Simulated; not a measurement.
**Run report: PaS, single-point calculation (part 1 of 2)**

The run: single-point calculation of PaS (Ama2, 4 atoms in the cell). Method and program: DFT PBE+U, scalar-relativistic, plane waves, PAW, Ueff = 3 eV on Pa f, spin-polarised.

The structure was built on a prototype by a generator; it need not be a known phase. It belongs to a series of runs on one base structure; here: coarse mesh, to find the state of the open shells. Figures and captions count atoms from 1; the log counts them from 0 in places.

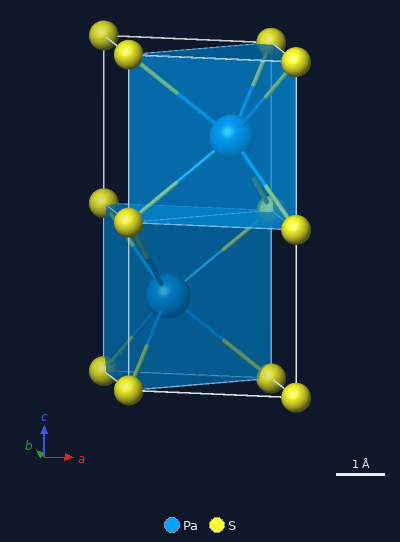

Figure 1. The structure (polyhedral view of the cell of the calculation, seen at an oblique angle; polyhedra are completed across the faces of the cell).

**Summary**

- outcome: converged
- space group (tolerance 0.01 Å): Ama2 (40)
- electrons treated: 38
- free energy: −29102.3099 eV
- Fermi energy: 15.167 eV
- gap on the k-point mesh: none (metallic)
- net moment of the cell: 0.00 μB
- integrated absolute moment: 2.37 μB
- pressure: −0.14 GPa
- largest force (length of the vector): 0.033 eV/Å
- hardware: 2 threads of Arm Neoverse V1, 24 GiB of memory available, shared host
- wall time: 34 s (CPU time 66 s)
- peak memory: 0.46 GiB

**Notes**

Spin–orbit coupling is left out, which matters for Pa.

**Input file**
```yaml
crystal:
  lattice:
    - [3.8344598059, 0.011433917, 0.0]
    - [-1.9073278401, 3.3035887261, 0.0]
    - [0.0, 0.0, 7.1817613742]
  atoms:
    - { symbol: Pa, position: [0.3333451762, 0.6679438074, 0.25], spin: 2.0 }
    - { symbol: Pa, position: [0.6666548238, 0.3345986312, 0.75], spin: -2.0 }
    - { symbol: S, position: [0.0, -0.0012712193, 0.0] }
    - { symbol: S, position: [0.0, -0.0012712193, 0.5] }
basis:
  ecutwfc: 420
  ecutrho_ratio: 4
kpoints:
  mp_grid: { grid: [4, 4, 2] }
hamiltonian:
  xc: pbe
  hubbard: { sites: [{ species: Pa, l: f, u_eff: 3.0 }] }
scf:
  occupations: { method: gaussian, width: 0.05 }
output:
  forces: true
  stress: true
  eigenvalues: true
  populations: true
  hubbard: { sites: [{ species: Pa, l: f }] }
  write_density: true
  write_potential: true
  elf: true
  volumetric_format: npy
magnetization:
  spin_polarized: true
```

Command:
```bash
dft run input.yaml --threads 2 --pin off --max-ram 3072MiB --backend cpu --events-out ev --progress --plain --runs-dir out
```

**Log**
```
Pa: projections on atomic orbitals take those of the free atom [Xe 4f14 5d10] 5f2 6s2 6p6 6d1 7s2, of charge +0.00 (hamiltonian.pseudopotentials.projection_atoms); the dataset's partial waves leave at most 6.5e-5 of an orbital's norm unspanned inside its sphere
S: projections on atomic orbitals take those of the free atom [Ne] 3s2 3p4, of charge +0.00 (hamiltonian.pseudopotentials.projection_atoms); the dataset's partial waves leave at most 1.6e-7 of an orbital's norm unspanned inside its sphere
band count auto-derived: 37, from the close of a first SCF at 26 (N_el = 38.0; filled up to band 19; 26 by the electrons, moments and atoms)
Engine: dft, aarch64-unknown-linux-gnu
Pseudopotentials: kind: paw
Pseudopotential: Pa, paw, valence charge 13, recommended cutoff 420 eV (normal), Pa.paw
Pseudopotential: S, paw, valence charge 6, recommended cutoff 420 eV (normal), S.paw
Functional definition: PBE
  parameter kappa = 0.804
  parameter beta = 0.06672455060314922
  exchange = pbe_x(kappa = kappa, mu = beta*pi^2/3)
  correlation = pbe_c(beta = beta)
Crystal: 4 atoms, lattice volume = 91.131 Å³
Basis set: ecut = 420 eV, 1801 PW (Γ), exchange–correlation on 54×54×100 points (8 copies of the dense FFT grid, shifted against one another)
Bands: 26, of which v1, the nominal top of the filled ones, is band 19 counted from 1 (18 counted from 0)
Symmetry: 2 space group operations
Space group: Pm (ITA 6), of the structure as read, at distance tolerance 4.5e-5 Å
Magnetic group: BNS 40.206 (UNI 304), of the structure as read, at distance tolerance 4.5e-5 Å
k-points: 20 of 32 (time reversal used)
Non-local potential: Pa, projectors of the file, l = 0: 3, l = 1: 2, l = 2: 2, l = 3: 3
Non-local potential: S, projectors of the file, l = 0: 2, l = 1: 2, l = 2: 2
PAW form: soft (Blöchl's): semilocal exchange-correlation on the pseudo side does not see the compensation charge
PAW one-centre angular grid: Pa, 590 points (default); XC on 64 Gauss nodes
PAW one-centre angular grid: S, 110 points (default); XC on 64 Gauss nodes
Initial density: superposition of atomic densities (chi_scale 0.1, normalization cell, long waves kept (reshape's long-wave potential 0.00 eV rms))
Starting moments: Σ|m| = 4 μB on 2 of 4 sites
Starting magnetic order: altermagnet, d-wave, planar spin-momentum locking; spin-degenerate planes through Γ normal to [0 1 0], [2 1 0] of the run's lattice
Initial wavefunctions: pseudopotential atomic-orbital guess
Functional: x = pbe(κ = 0.804, μ = 0.2195149727645171), c = pbe(β = 0.06672455060314922)
iter 1 solved again at ethr=1.57e-3 eV; its pass at ethr=3.10e-3 eV (dr2=5.98e-1 eV) is discarded
SCF iter   1: F=—  HF=-29100.756122 eV  |F-HF|=—  |Δ(HF+E_count)|=         —  Δρ=2.13e-2 (↑2.13e-2 ↓2.13e-2)  dr2=6.00e-1  dr2_m=2.44e-1  M=0.000 μB ∫|m|=2.804 μB  β_m=0.30  ethr=1.57e-3  ⟨swp⟩=1.0  Hψ=6092  notcnv=0
preconditioner: auto → Kerker (q_TF=auto, 2.358 Å⁻¹)  [metal: Δε(μ)=0.011 eV  Ē_g=11.049 eV  σ=0.050 eV  W_gap=0.12  n_scr=22 (ndim 8)  ℏωp=22.7 eV  f_vac=0.000  D(μ)=26.45/eV (n_scr^D=586)]
spin=Collinear: Kerker preconditioning applied to the charge; magnetization (m = ρ↑ − ρ↓) channel mixes plain (no charge-response kernel on spin).
SCF iter   2: F=—  HF=-29100.903543 eV  |F-HF|=—  |Δ(HF+E_count)|=   1.47e-1  Δρ=1.63e-2 (↑1.63e-2 ↓1.63e-2)  dr2=3.86e-1  dr2_m=1.37e-1  M=-0.000 μB ∫|m|=2.810 μB  β_m=0.30  ethr=1.57e-3  ⟨swp⟩=2.2  Hψ=1376  notcnv=0
SCF iter   3: F=—  HF=-29101.014402 eV  |F-HF|=—  |Δ(HF+E_count)|=   1.11e-1  Δρ=1.08e-2 (↑1.08e-2 ↓1.08e-2)  dr2=3.85e-2  dr2_m=8.65e-2  M=-0.000 μB ∫|m|=2.875 μB  β_m=0.30  ethr=1.01e-3  ⟨swp⟩=3.3  Hψ=1918  notcnv=0
SCF iter   4: F=—  HF=-29101.166778 eV  |F-HF|=—  |Δ(HF+E_count)|=   1.52e-1  Δρ=9.19e-3 (↑9.19e-3 ↓9.19e-3)  dr2=4.73e-2  dr2_m=5.90e-2  M=0.000 μB ∫|m|=2.906 μB  β_m=1.00  ethr=1.01e-4  ⟨swp⟩=3.6  Hψ=2364  notcnv=0  defer=38
SCF iter   5: F=—  HF=-29101.352274 eV  |F-HF|=—  |Δ(HF+E_count)|=   1.85e-1  Δρ=5.82e-3 (↑5.82e-3 ↓5.82e-3)  dr2=6.60e-2  dr2_m=9.84e-3  M=-0.000 μB ∫|m|=2.892 μB  β_m=1.00  ethr=1.01e-4  ⟨swp⟩=2.9  Hψ=2245  notcnv=0  defer=42
SCF iter   6: F=—  HF=-29101.506533 eV  |F-HF|=—  |Δ(HF+E_count)|=   1.54e-1  Δρ=4.52e-3 (↑4.52e-3 ↓4.52e-3)  dr2=3.38e-2  dr2_m=5.79e-3  M=0.000 μB ∫|m|=2.874 μB  β_m=1.00  ethr=1.01e-4  ⟨swp⟩=3.1  Hψ=2271  notcnv=0  defer=46
SCF iter   7: F=—  HF=-29101.651500 eV  |F-HF|=—  |Δ(HF+E_count)|=   1.45e-1  Δρ=2.32e-3 (↑2.32e-3 ↓2.32e-3)  dr2=3.67e-3  dr2_m=2.53e-3  M=0.000 μB ∫|m|=2.822 μB  β_m=0.30  ethr=8.91e-5  ⟨swp⟩=3.7  Hψ=2313  notcnv=0  defer=54
SCF iter   8: F=—  HF=-29101.793744 eV  |F-HF|=—  |Δ(HF+E_count)|=   1.42e-1  Δρ=3.43e-3 (↑3.43e-3 ↓3.43e-3)  dr2=5.88e-3  dr2_m=6.89e-3  M=0.000 μB ∫|m|=2.808 μB  β_m=1.00  ethr=9.65e-6  ⟨swp⟩=2.6  Hψ=2105  notcnv=0  defer=58
SCF iter   9: F=—  HF=-29101.920494 eV  |F-HF|=—  |Δ(HF+E_count)|=   1.27e-1  Δρ=1.95e-3 (↑1.95e-3 ↓1.95e-3)  dr2=2.57e-3  dr2_m=1.82e-3  M=0.000 μB ∫|m|=2.726 μB  β_m=0.30  ethr=9.65e-6  ⟨swp⟩=2.6  Hψ=2220  notcnv=0  defer=62
SCF iter  10: F=—  HF=-29102.016051 eV  |F-HF|=—  |Δ(HF+E_count)|=   9.56e-2  Δρ=1.88e-3 (↑1.88e-3 ↓1.88e-3)  dr2=1.15e-3  dr2_m=2.25e-3  M=0.000 μB ∫|m|=2.683 μB  β_m=0.30  ethr=6.77e-6  ⟨swp⟩=2.1  Hψ=1971  notcnv=0  defer=68
SCF iter  11: F=—  HF=-29102.078697 eV  |F-HF|=—  |Δ(HF+E_count)|=   6.26e-2  Δρ=1.67e-3 (↑1.67e-3 ↓1.67e-3)  dr2=4.32e-4  dr2_m=2.17e-3  M=0.000 μB ∫|m|=2.640 μB  β_m=0.30  ethr=3.02e-6  ⟨swp⟩=2.4  Hψ=2040  notcnv=0  defer=72
SCF iter  12: F=—  HF=-29102.120296 eV  |F-HF|=—  |Δ(HF+E_count)|=   4.16e-2  Δρ=1.83e-3 (↑1.83e-3 ↓1.83e-3)  dr2=1.01e-3  dr2_m=2.12e-3  M=0.000 μB ∫|m|=2.613 μB  β_m=0.30  ethr=1.14e-6  ⟨swp⟩=2.8  Hψ=1981  notcnv=0  defer=72
SCF iter  13: F=—  HF=-29102.145972 eV  |F-HF|=—  |Δ(HF+E_count)|=   2.57e-2  Δρ=1.48e-3 (↑1.48e-3 ↓1.48e-3)  dr2=2.49e-4  dr2_m=1.74e-3  M=0.000 μB ∫|m|=2.580 μB  β_m=0.30  ethr=1.14e-6  ⟨swp⟩=2.1  Hψ=2038  notcnv=0  defer=76
SCF iter  14: F=—  HF=-29102.163753 eV  |F-HF|=—  |Δ(HF+E_count)|=   1.78e-2  Δρ=1.46e-3 (↑1.46e-3 ↓1.46e-3)  dr2=3.76e-4  dr2_m=1.50e-3  M=0.000 μB ∫|m|=2.558 μB  β_m=0.30  ethr=6.55e-7  ⟨swp⟩=2.8  Hψ=1875  notcnv=0  defer=76
SCF iter  15: F=—  HF=-29102.175405 eV  |F-HF|=—  |Δ(HF+E_count)|=   1.17e-2  Δρ=1.21e-3 (↑1.21e-3 ↓1.21e-3)  dr2=3.51e-5  dr2_m=1.21e-3  M=0.000 μB ∫|m|=2.535 μB  β_m=0.30  ethr=6.55e-7  ⟨swp⟩=2.2  Hψ=1732  notcnv=0  defer=74
SCF iter  16: F=—  HF=-29102.184356 eV  |F-HF|=—  |Δ(HF+E_count)|=   8.95e-3  Δρ=1.31e-3 (↑1.31e-3 ↓1.31e-3)  dr2=4.24e-4  dr2_m=1.10e-3  M=0.000 μB ∫|m|=2.516 μB  β_m=0.30  ethr=9.24e-8  ⟨swp⟩=3.0  Hψ=1948  notcnv=0  defer=80
SCF iter  17: F=—  HF=-29102.191164 eV  |F-HF|=—  |Δ(HF+E_count)|=   6.81e-3  Δρ=1.25e-3 (↑1.25e-3 ↓1.25e-3)  dr2=5.28e-4  dr2_m=9.85e-4  M=0.000 μB ∫|m|=2.499 μB  β_m=0.30  ethr=9.24e-8  ⟨swp⟩=2.9  Hψ=1916  notcnv=0  defer=80
SCF iter  18: F=—  HF=-29102.197298 eV  |F-HF|=—  |Δ(HF+E_count)|=   6.13e-3  Δρ=1.44e-3 (↑1.44e-3 ↓1.44e-3)  dr2=1.30e-3  dr2_m=9.63e-4  M=0.000 μB ∫|m|=2.485 μB  β_m=0.30  ethr=9.24e-8  ⟨swp⟩=2.9  Hψ=1854  notcnv=0  defer=76
Mixer restart at iter 18: flushing history
spin-set hold released at iteration 18 (site moments' squared step at or under half its running peak, from the soft ceiling on): the magnetisation degrees of freedom join the quasi-Newton model from the next iteration; the mixer history was flushed
SCF iter  19: F=—  HF=-29102.202323 eV  |F-HF|=—  |Δ(HF+E_count)|=   5.03e-3  Δρ=1.38e-3 (↑1.38e-3 ↓1.38e-3)  dr2=1.21e-3  dr2_m=8.91e-4  M=0.000 μB ∫|m|=2.474 μB  β_m=0.32  ethr=9.24e-8  ⟨swp⟩=2.9  Hψ=1865  notcnv=0  defer=78
SCF iter  20: F=—  HF=-29102.217818 eV  |F-HF|=—  |Δ(HF+E_count)|=   1.55e-2  Δρ=1.31e-3 (↑1.31e-3 ↓1.31e-3)  dr2=1.13e-3  dr2_m=7.92e-4  M=0.000 μB ∫|m|=2.441 μB  β_m=0.82  ethr=9.24e-8  ⟨swp⟩=4.1  Hψ=2714  notcnv=0  defer=78
SCF iter  21: F=—  HF=-29102.233873 eV  |F-HF|=—  |Δ(HF+E_count)|=   1.61e-2  Δρ=1.28e-3 (↑1.28e-3 ↓1.28e-3)  dr2=1.09e-3  dr2_m=7.82e-4  M=0.000 μB ∫|m|=2.416 μB  β_m=0.16  ethr=9.24e-8  ⟨swp⟩=3.9  Hψ=2782  notcnv=0  defer=80
SCF iter  22: F=—  HF=-29102.246245 eV  |F-HF|=—  |Δ(HF+E_count)|=   1.24e-2  Δρ=1.19e-3 (↑1.19e-3 ↓1.19e-3)  dr2=7.46e-4  dr2_m=6.78e-4  M=0.000 μB ∫|m|=2.430 μB  β_m=0.05  ethr=9.24e-8  ⟨swp⟩=3.9  Hψ=2803  notcnv=0  defer=80
SCF iter  23: F=—  HF=-29102.263008 eV  |F-HF|=—  |Δ(HF+E_count)|=   1.68e-2  Δρ=1.20e-3 (↑1.20e-3 ↓1.20e-3)  dr2=5.88e-4  dr2_m=7.07e-4  M=0.000 μB ∫|m|=2.448 μB  β_m=0.07  ethr=9.24e-8  ⟨swp⟩=4.0  Hψ=2951  notcnv=0  defer=78
SCF iter  24: F=—  HF=-29102.298175 eV  |F-HF|=—  |Δ(HF+E_count)|=   3.52e-2  Δρ=7.39e-4 (↑7.39e-4 ↓7.38e-4)  dr2=5.27e-4  dr2_m=2.55e-4  M=-0.000 μB ∫|m|=2.395 μB  β_m=0.20  ethr=9.24e-8  ⟨swp⟩=5.4  Hψ=3844  notcnv=0  defer=78
SCF iter  25: F=—  HF=-29102.294678 eV  |F-HF|=—  |Δ(HF+E_count)|=   3.50e-3  Δρ=6.32e-4 (↑6.32e-4 ↓6.31e-4)  dr2=1.93e-4  dr2_m=2.15e-4  M=-0.000 μB ∫|m|=2.406 μB  β_m=0.34  ethr=9.24e-8  ⟨swp⟩=3.5  Hψ=2929  notcnv=0  defer=80
SCF iter  26: F=—  HF=-29102.294585 eV  |F-HF|=—  |Δ(HF+E_count)|=   9.30e-5  Δρ=1.57e-3 (↑1.57e-3 ↓1.57e-3)  dr2=1.52e-3  dr2_m=1.08e-3  M=-0.000 μB ∫|m|=2.383 μB  β_m=0.39  ethr=9.24e-8  ⟨swp⟩=5.2  Hψ=3875  notcnv=0  defer=82  recentre
SCF iter  27: F=—  HF=-29102.305620 eV  |F-HF|=—  |Δ(HF+E_count)|=   1.10e-2  Δρ=7.31e-4 (↑7.31e-4 ↓7.30e-4)  dr2=3.33e-4  dr2_m=2.48e-4  M=-0.000 μB ∫|m|=2.389 μB  β_m=0.69  ethr=9.24e-8  ⟨swp⟩=3.9  Hψ=2981  notcnv=0  defer=90
SCF iter  28: F=—  HF=-29102.280680 eV  |F-HF|=—  |Δ(HF+E_count)|=   2.49e-2  Δρ=2.09e-3 (↑2.09e-3 ↓2.09e-3)  dr2=2.76e-3  dr2_m=1.83e-3  M=-0.000 μB ∫|m|=2.380 μB  β_m=0.85  ethr=9.24e-8  ⟨swp⟩=4.7  Hψ=3271  notcnv=0  defer=90  recentre
SCF iter  29: F=—  HF=-29102.308197 eV  |F-HF|=—  |Δ(HF+E_count)|=   2.75e-2  Δρ=4.75e-4 (↑4.75e-4 ↓4.74e-4)  dr2=1.36e-4  dr2_m=9.80e-5  M=-0.000 μB ∫|m|=2.392 μB  β_m=0.92  ethr=9.24e-8  ⟨swp⟩=4.6  Hψ=3177  notcnv=0  defer=90
SCF iter  30: F=—  HF=-29102.308107 eV  |F-HF|=—  |Δ(HF+E_count)|=   9.04e-5  Δρ=4.72e-4 (↑4.72e-4 ↓4.71e-4)  dr2=1.30e-4  dr2_m=9.32e-5  M=-0.000 μB ∫|m|=2.391 μB  β_m=0.96  ethr=9.24e-8  ⟨swp⟩=4.0  Hψ=2736  notcnv=0  defer=90
SCF iter  31: F=—  HF=-29102.309832 eV  |F-HF|=—  |Δ(HF+E_count)|=   1.73e-3  Δρ=5.02e-5 (↑5.02e-5 ↓5.02e-5)  dr2=2.14e-6  dr2_m=1.16e-6  M=-0.000 μB ∫|m|=2.393 μB  β_m=0.98  ethr=9.24e-8  ⟨swp⟩=4.0  Hψ=2500  notcnv=0  defer=90
SCF iter  32: F=—  HF=-29102.309844 eV  |F-HF|=—  |Δ(HF+E_count)|=   1.19e-5  Δρ=3.67e-5 (↑3.67e-5 ↓3.67e-5)  dr2=8.76e-7  dr2_m=6.63e-7  M=-0.000 μB ∫|m|=2.392 μB  β_m=0.99  ethr=5.63e-9  ⟨swp⟩=2.5  Hψ=1818  notcnv=0  defer=90
SCF iter  33: F=—  HF=-29102.309863 eV  |F-HF|=—  |Δ(HF+E_count)|=   1.94e-5  Δρ=2.31e-5 (↑2.23e-5 ↓2.31e-5)  dr2=5.59e-7  dr2_m=2.33e-7  M=-0.000 μB ∫|m|=2.392 μB  β_m=1.00  ethr=2.31e-9  ⟨swp⟩=3.2  Hψ=1930  notcnv=0  defer=90
SCF iter  34: F=—  HF=-29102.309869 eV  |F-HF|=—  |Δ(HF+E_count)|=   5.99e-6  Δρ=1.24e-5 (↑1.24e-5 ↓1.11e-5)  dr2=1.33e-7  dr2_m=6.36e-8  M=0.000 μB ∫|m|=2.392 μB  β_m=1.00  ethr=1.47e-9  ⟨swp⟩=3.2  Hψ=1857  notcnv=0  defer=90
SCF iter  35: F=—  HF=-29102.309871 eV  |F-HF|=—  |Δ(HF+E_count)|=   1.24e-6  Δρ=6.17e-6 (↑4.51e-6 ↓6.17e-6)  dr2=5.45e-8  dr2_m=1.38e-8  M=-0.000 μB ∫|m|=2.393 μB  β_m=1.00  ethr=2.63e-10  ⟨swp⟩=14.1  Hψ=6234  notcnv=0
SCF iter  36: F=-29102.309871 eV  HF=-29102.309871 eV  |F-HF|=2.80e-8  |Δ(HF+E_count)|=   2.94e-7  Δρ=3.77e-6 (↑3.77e-6 ↓3.54e-6)  dr2=3.87e-8  dr2_m=5.05e-9  M=0.000 μB ∫|m|=2.393 μB  ethr=1.43e-10  ⟨swp⟩=6.3  Hψ=4397  notcnv=0
SCF 1, on 26 bands, converged in 36 iterations: F = -29102.309871 eV; the run's SCF on all bands comes behind
  greatest PAW one-centre occupation: 0.984 electrons in one spin orbital (limit 2), on the Pa atom at site 0 (counted from 0), in its partial waves of l = 0
The result of the SCF on 26 bands, without a stress, told ahead of the SCF on all bands, whose result is the run's:
SCF converged after 36 iterations
Magnetization: 0.0000 μB (19.0000 up, 19.0000 down)
Absolute magnetization: 2.3715 μB (∫|ρ↑−ρ↓|, with the PAW one-centre terms)
Spin contamination: 1.0753 ħ² per cell (⟨S²⟩ above its minimum at these occupations)
Per-site moments (μB) at R_I (Å): [(0.9412170230411022, 1.1706695965804208), (-0.9412048846884473, 1.1706695965889353), (-4.210246088210608e-7, 1.1706695965804208), (-4.2102460893758504e-7, 1.1706695965804208)]
Free energy (F): -29102.309871 eV
Harris-Foulkes:  -29102.309871 eV  (|F-HF|=2.80e-8)
Internal energy: -29102.306761 eV  (E = F + TS)
```
